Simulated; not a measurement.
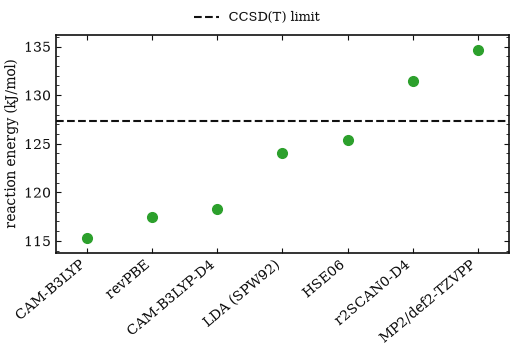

Electronic reaction energy of CH₆BClOSi (OB(Cl)C[SiH3]) + BH₃O (BO) → CH₇BOSi (BOC[SiH3]) + BH₂OCl (OBCl) (SMILES in brackets) at several levels (functionals in def2-TZVPP unless a basis is named), isolated molecules at PBE0-D4 triple-zeta geometries, minima by their frequencies, no zero-point or thermal terms. The line is frozen-core CCSD(T) at the basis limit (MP2 extrapolated from triple and quadruple zeta, plus CCSD(T) less MP2 in a smaller set). No dispersion term is added to CAM-B3LYP, revPBE and HSE06. The distance of MP2/def2-TZVPP to the limit includes basis error.

What do zero-point energy and temperature add?

Zero-point change −2.4 kJ/mol; at 298.15 K and 1 bar the CCSD(T) limit plus thermal terms gives an enthalpy of reaction of 123.7 and a free energy of 123.7 kJ/mol (harmonic PBE0-D4 modes, ideal gas).

Give the values.

| level | kJ/mol | less CCSD(T) limit |
| --- | --- | --- |
| CAM-B3LYP | 115.3 | −12.0 |
| revPBE | 117.4 | −9.9 |
| CAM-B3LYP-D4 | 118.3 | −9.0 |
| LDA (SPW92) | 124.1 | −3.2 |
| HSE06 | 125.4 | −1.9 |
| r2SCAN0-D4 | 131.5 | 4.2 |
| MP2/def2-TZVPP | 134.6 | 7.3 |
| CCSD(T) limit | 127.3 | 0.0 |

Caveats: one conformer of each flexible molecule.
